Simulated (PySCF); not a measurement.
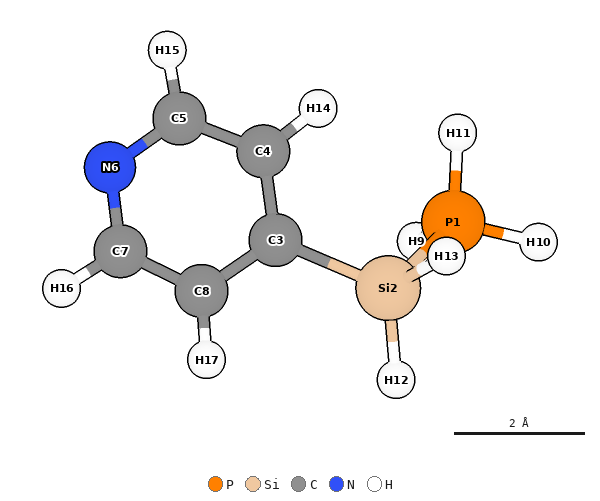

Figure 1. The input geometry (ball-and-stick view, seen at a tilt; atoms are numbered from 1 in the order of the input).

## NMR shielding calculation, with input and output: C5H9NPSi (charge +1)

System: C5H9NPSi, charge +1, SMILES [PH3+][SiH2]c1ccncc1.
Method: GIAO PBE0/pcSseg-1 NMR shielding, non-relativistic, gas phase (PySCF 2.14.0).

The geometry comes from this level: GFN2-xTB. Figures and captions count atoms from 1; the log counts them from 0 in places.

**Input**
```
{"job": {"kind": "nmr", "xc": "PBE0", "basis": "pcSseg-1", "pop": true}, "charge": 1, "multiplicity": 1}
P      2.747609     0.306001    -0.344276
Si     1.205226    -1.362911     0.351162
C     -0.424601    -0.428582     0.170375
C     -0.558752     0.880209     0.645395
C     -1.785212     1.516446     0.520402
N     -2.833635     0.949475    -0.044594
C     -2.720942    -0.281643    -0.501258
C     -1.546973    -1.020568    -0.412459
H      2.611951     0.754322    -1.640006
H      4.088757    -0.009393    -0.362235
H      2.815176     1.519808     0.302207
H      1.475227    -2.391284    -0.651917
H      1.699180    -1.605547     1.706385
H      0.272645     1.391224     1.112864
H     -1.933129     2.522901     0.886865
H     -3.607586    -0.698289    -0.958452
H     -1.511941    -2.030138    -0.790368
```

The first line tells a small driver script what to run in PySCF; the rest is the geometry in Å.

Run as:
```bash
OMP_NUM_THREADS=1 python <driver script> task.json out
```

**The program's output**
```
coarse grid: 15320 points
cycle   1  E = -880.5625203230  dE =  1.426e+00  |g| = 3.854e-01  |ddm| = 3.910e+00
cycle   2  E = -880.5486887923  dE =  1.383e-02  |g| = 4.777e-01  |ddm| = 1.380e+00
cycle   3  E = -880.6082686688  dE = -5.958e-02  |g| = 1.104e-01  |ddm| = 7.931e-01
cycle   4  E = -880.6104580244  dE = -2.189e-03  |g| = 4.925e-02  |ddm| = 1.272e-01
cycle   5  E = -880.6110550401  dE = -5.970e-04  |g| = 1.072e-02  |ddm| = 6.292e-02
cycle   6  E = -880.6110831552  dE = -2.812e-05  |g| = 3.910e-03  |ddm| = 1.477e-02
cycle   7  E = -880.6110867598  dE = -3.605e-06  |g| = 8.480e-04  |ddm| = 4.016e-03
final grid: 139232 points
cycle   8  E = -880.6559107030  dE = -2.914e-05  |g| = 6.789e-03  |ddm| = 3.452e-02
cycle   9  E = -880.6559073980  dE =  3.305e-06  |g| = 7.749e-03  |ddm| = 1.730e-02
cycle  10  E = -880.6559229573  dE = -1.556e-05  |g| = 1.053e-03  |ddm| = 9.428e-03
cycle  11  E = -880.6559231917  dE = -2.344e-07  |g| = 4.028e-04  |ddm| = 1.368e-03
cycle  12  E = -880.6559232297  dE = -3.796e-08  |g| = 7.945e-05  |ddm| = 4.259e-04
cycle  13  E = -880.6559232309  dE = -1.201e-09  |g| = 3.628e-05  |ddm| = 9.648e-05
cycle  14  E = -880.6559232312  dE = -3.402e-10  |g| = 9.824e-06  |ddm| = 4.421e-05
```

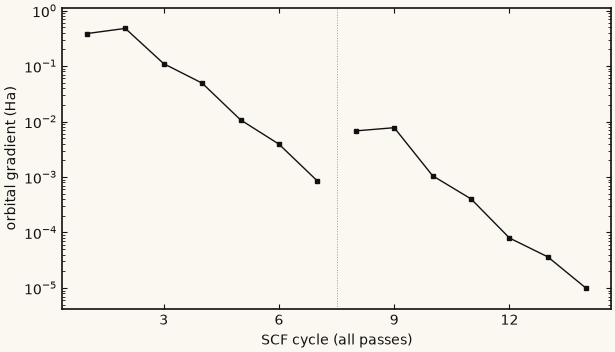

Figure 2. Convergence of the self-consistent field: orbital gradient against the SCF cycle. The dotted line marks the change from a coarse to the final integration grid. The first 7 cycles use a coarse grid, the final grid takes over at cycle 8, and the field converges after 14 cycles in all.

```
converged SCF energy = -880.6559232312

GIAO shielding tensors (ppm)
atom      isotropic    diamagn.    paramagn.     s11        s22        s33       span
  0 P      511.767     969.189    -457.422    501.352    504.025    529.924     28.572
  1 Si     383.933     880.963    -497.030    343.691    382.806    425.302     81.611
  2 C       57.621     265.299    -207.678    -46.851     38.931    180.784    227.635
  3 C       55.887     259.597    -203.710    -59.449     52.768    174.342    233.790
  4 C       28.416     250.028    -221.612    -82.751     16.661    151.338    234.089
  5 N     -125.238     329.109    -454.346   -500.490   -189.948    314.725    815.214
  6 C       26.584     250.238    -223.654    -84.726     12.847    151.632    236.358
  7 C       53.209     255.272    -202.063    -62.990     45.195    177.422    240.412
  8 H       27.359      29.400      -2.042     23.089     24.103     34.885     11.796
  9 H       27.086      26.260       0.826     22.345     23.013     35.900     13.555
 10 H       27.047      29.533      -2.486     21.886     24.462     34.792     12.906
 11 H       25.870      28.421      -2.552     21.766     24.381     31.462      9.696
 12 H       25.706      27.770      -2.064     22.472     23.676     30.969      8.497
 13 H       24.642      35.635     -10.993     20.621     22.780     30.524      9.904
 14 H       22.100      28.848      -6.748     18.072     21.198     27.030      8.958
 15 H       22.012      27.478      -5.465     18.146     21.365     26.526      8.380
 16 H       24.042      32.031      -7.989     20.590     22.000     29.535      8.945
```

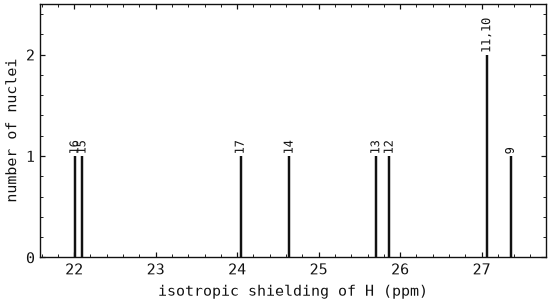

Figure 3. Isotropic shieldings of the hydrogen nuclei in this fixed geometry, labelled by atom number; shielding grows to the right, so chemical shift grows to the left. The least shielded is H16 (22.0 ppm), the most shielded H9 (27.4 ppm).

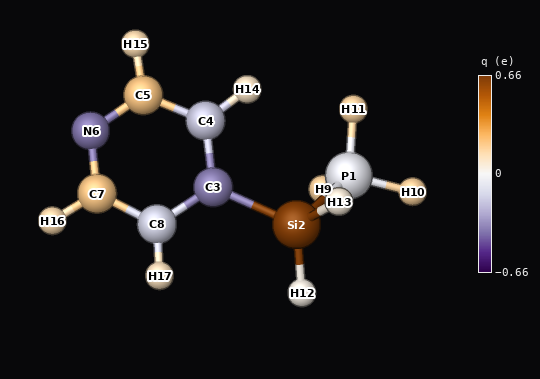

Figure 4. Mulliken charges, as the colour of each atom (ball-and-stick view, seen at an oblique angle; atoms are numbered from 1 in the order of the input). By element: P −0.06, Si +0.63, C −0.36 to +0.21, N −0.38 and H +0.03 to +0.17 e.

**Summary**

| quantity | value |
| --- | --- |
| outcome | converged |
| total energy | −880.655923 hartree |
| HOMO | −10.85 eV |
| LUMO | −5.85 eV |
| isotropic shielding, P | 511.8 ppm |
| isotropic shielding, Si | 383.9 ppm |
| isotropic shielding, C | 26.6 to 57.6 ppm |
| isotropic shielding, N | −125.2 ppm |
| isotropic shielding, H | 22.0 to 27.4 ppm |
| hardware | 1 CPU thread, shared host |
| wall time | 30 s |
| peak memory | 0.95 GiB |

Settings chosen away from the usual ones: PBE0/pcSseg-1.

Hardware used: one thread of Arm Neoverse V2. The machine was shared with other jobs.
